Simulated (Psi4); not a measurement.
# CH3Cl2Si (SMILES [CH2][SiH](Cl)Cl): UCCSD/6-31G(d) (spherical functions)

Aim: the vertical doublet–quartet gap of CH3Cl2Si at UCCSD/6-31G* (spherical functions), from 2 runs. 

The calculation is run with Psi4 1.11.

## (1) The system as given

CH3Cl2Si has 7 atoms, charge 0, and is taken as a doublet. As SMILES, `[CH2][SiH](Cl)Cl`. The shape is that of a PBE0-D4/def2-TZVP optimisation. This is one conformer, not always the lowest.

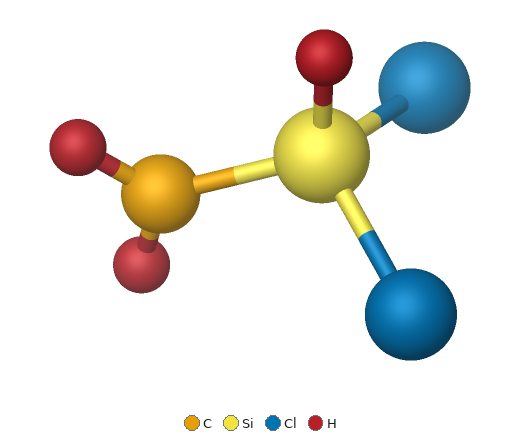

Viewed from a chosen angle; carbon amber, silicon yellow, chlorine blue, hydrogen red.

## (2) A single-point energy at UCCSD/6-31G(d) (spherical functions)

ch3cl2si.xyz

```xyz
7
CH3Cl2Si
C     -0.692700     0.892600     0.197500
Si     0.466300    -0.499500    -0.003900
Cl     1.593800    -0.235400    -1.694300
Cl    -0.574000    -2.252500    -0.209200
H     -1.447700     1.127200    -0.545500
H     -0.668800     1.540600     1.067500
H      1.384500    -0.641000     1.142000
```

ch3cl2si.py

```python
import psi4

psi4.set_memory('2200 MB')
psi4.set_num_threads(1)
psi4.set_output_file('psi4.out', False)

with open('ch3cl2si.xyz') as f:
    atoms = ''.join(f.readlines()[2:])
m = psi4.geometry('0 2\n' + atoms + 'symmetry c1')

options = {'basis': '6-31G*', 'reference': 'uhf', 'puream': True, 'e_convergence': 1e-09, 'd_convergence': 1e-08, 'scf_type': 'pk', 'num_frozen_docc': 16, 'maxiter': 100}
psi4.set_options(options)

e_tot = psi4.energy("ccsd")
print(f'total energy {e_tot:.8f} hartree = {e_tot * 27.211386:.5f} eV')
```

Command:

```
python ch3cl2si.py
```

psi4.out:

```text
[...]
  Running in c1 symmetry.
[...]
  Nuclear repulsion =  261.789143782980091
[...]
  Multiplicity = 2
[...]
  Nalpha       = 29
  Nbeta        = 28
[...]
    Number of basis functions: 74
[...]
   @UHF iter   1: -1247.50794054549169   -5.04512e-01   3.28837e-03 DIIS/ADIIS
[...]
   @UHF iter  13: -1247.55962798370228   -5.45697e-12   6.26354e-09 DIIS
[...]
   @S^2 Observed:                7.599526468E-01
[...]
    Orbital Energies [Eh]
    ---------------------
    Alpha Occupied:
       1A   -104.816288     2A   -104.816192     3A    -68.853555
       4A    -11.262331     5A    -10.558513     6A    -10.558417
       7A     -8.026799     8A     -8.026720     9A     -8.024149
      10A     -8.024051    11A     -8.023931    12A     -8.023833
      13A     -6.208287    14A     -4.315383    15A     -4.314255
      16A     -4.312553    17A     -1.127655    18A     -1.095547
      19A     -0.979447    20A     -0.713207    21A     -0.622058
      22A     -0.562196    23A     -0.560593    24A     -0.549729
      25A     -0.482978    26A     -0.481383    27A     -0.461910
      28A     -0.458265    29A     -0.413688
    Alpha Virtual:
[...]
  @UHF Final Energy: -1247.55962798370228
   => Energetics <=
    Nuclear Repulsion Energy =            261.7891437829800907
    One-Electron Energy =               -2245.9445183943726079
    Two-Electron Energy =                 736.5957466276901187
    Total Energy =                      -1247.5596279837022848
  UHF NO Occupations:
  HONO-2 :   27  A 1.9991270
  HONO-1 :   28  A 1.9967419
[...]
 Multipole Moments:
 ------------------------------------------------------------------------------------
     Multipole            Electronic (a.u.)      Nuclear  (a.u.)        Total (a.u.)
 ------------------------------------------------------------------------------------
 L = 1.  Multiply by 2.5417464519 to convert [e a0] to [Debye]
 Dipole X            :          1.6895532           -1.9619314           -0.2723783
 Dipole Y            :         -4.1780335            4.9504236            0.7723901
 Dipole Z            :         -3.2072898            3.8587550            0.6514652
 Magnitude           :                                                    1.0465100
[...]
      * MP2 total energy                      = -1247.991256113369445
[...]
      * CCSD total energy                     = -1248.041191175589120
```

On the terminal:

```text
total energy -1248.04119118 hartree = -33960.93060 eV
```

Wall time 28 s (1 thread of Intel Xeon Platinum 8259CL at 2.50GHz (Skylake/Cascade Lake), shared host); peak memory 0.39 GiB.

## (3) The quartet at the same level

calc.dat

```
memory 2.2 GB

molecule {
  0 4
  C     -0.692700     0.892600     0.197500
  Si     0.466300    -0.499500    -0.003900
  Cl     1.593800    -0.235400    -1.694300
  Cl    -0.574000    -2.252500    -0.209200
  H     -1.447700     1.127200    -0.545500
  H     -0.668800     1.540600     1.067500
  H      1.384500    -0.641000     1.142000
  units angstrom
  symmetry c1
}

set reference uhf
set puream true
set e_convergence 1e-09
set d_convergence 1e-08
set scf_type pk
set num_frozen_docc 16
set maxiter 100

result, w = energy('ccsd/6-31G*', return_wfn=True)
```

Command:

```
psi4 -n 1 calc.dat calc.out
```

calc.out:

```text
[...]
  Running in c1 symmetry.
[...]
  Nuclear repulsion =  261.789143782980091
[...]
  Multiplicity = 4
[...]
  Nalpha       = 30
  Nbeta        = 27
[...]
    Number of basis functions: 74
[...]
   @UHF iter   1: -1247.16115647466700   -1.57728e-01   3.08726e-03 DIIS/ADIIS
[...]
   @UHF iter  51: -1247.21847319431936   -9.29958e-11   7.19524e-09 DIIS
[...]
   @S^2 Observed:                3.788224938E+00
[...]
    Orbital Energies [Eh]
    ---------------------
    Alpha Occupied:
       1A   -104.830220     2A   -104.828807     3A    -68.808387
       4A    -11.277760     5A    -10.572132     6A    -10.570811
       7A     -8.044526     8A     -8.043130     9A     -8.038603
      10A     -8.037274    11A     -8.035207    12A     -8.033865
      13A     -6.176265    14A     -4.282033    15A     -4.278464
      16A     -4.276376    17A     -1.150088    18A     -1.122309
      19A     -0.991357    20A     -0.765024    21A     -0.640065
      22A     -0.596494    23A     -0.578693    24A     -0.576895
      25A     -0.510835    26A     -0.509075    27A     -0.489183
      28A     -0.482839    29A     -0.423910    30A     -0.119340
    Alpha Virtual:
[...]
  @UHF Final Energy: -1247.21847319431936
   => Energetics <=
    Nuclear Repulsion Energy =            261.7891437829800907
    One-Electron Energy =               -2245.7679348657411538
    Two-Electron Energy =                 736.7603178884415911
    Total Energy =                      -1247.2184731943193583
  UHF NO Occupations:
  HONO-2 :   28  A 1.0000000
  HONO-1 :   29  A 1.0000000
[...]
 Multipole Moments:
 ------------------------------------------------------------------------------------
     Multipole            Electronic (a.u.)      Nuclear  (a.u.)        Total (a.u.)
 ------------------------------------------------------------------------------------
 L = 1.  Multiply by 2.5417464519 to convert [e a0] to [Debye]
 Dipole X            :          1.6252029           -1.9619314           -0.3367286
 Dipole Y            :         -4.0285698            4.9504236            0.9218539
 Dipole Z            :         -3.1238922            3.8587550            0.7348628
 Magnitude           :                                                    1.2260604
[...]
      * MP2 total energy                      = -1247.676147277235941
[...]
      * CCSD total energy                     = -1247.727902333805787
[...]
```

It took 61 s on 1 thread of Intel Xeon Platinum 8259CL at 2.50GHz (Skylake/Cascade Lake), shared host; peak memory 0.39 GiB.

## (4) Results

At UCCSD/6-31G* (spherical functions), 16 core orbitals frozen:

| quantity | value |
| --- | --- |
| doublet: total energy | -1248.04119 Eh |
| doublet: HOMO energy (Hartree–Fock orbitals) (highest over α and β) | -11.26 eV |
| doublet: LUMO energy (Hartree–Fock orbitals) (lowest over α and β) | 1.56 eV |
| doublet: correlation energy (16 core orbitals frozen) | -481.6 mEh |
| doublet: ⟨S²⟩ of the reference determinant | 0.760 |
| doublet: T1 diagnostic | 0.014 |
| quartet: total energy | -1247.72790 Eh |
| quartet: HOMO energy (Hartree–Fock orbitals) (highest over α and β) | -3.25 eV |
| quartet: correlation energy (16 core orbitals frozen) | -509.4 mEh |
| quartet: ⟨S²⟩ of the reference determinant | 3.788 |
| quartet: T1 diagnostic | 0.065 |
| vertical energy of the quartet above the doublet | 8.525 eV |

**Reading.** At this shape the quartet lies 8.53 eV (823 kJ/mol) above the doublet. The T1 diagnostic (quartet) of 0.065 is above the customary mark for such species, so a single reference may not serve.
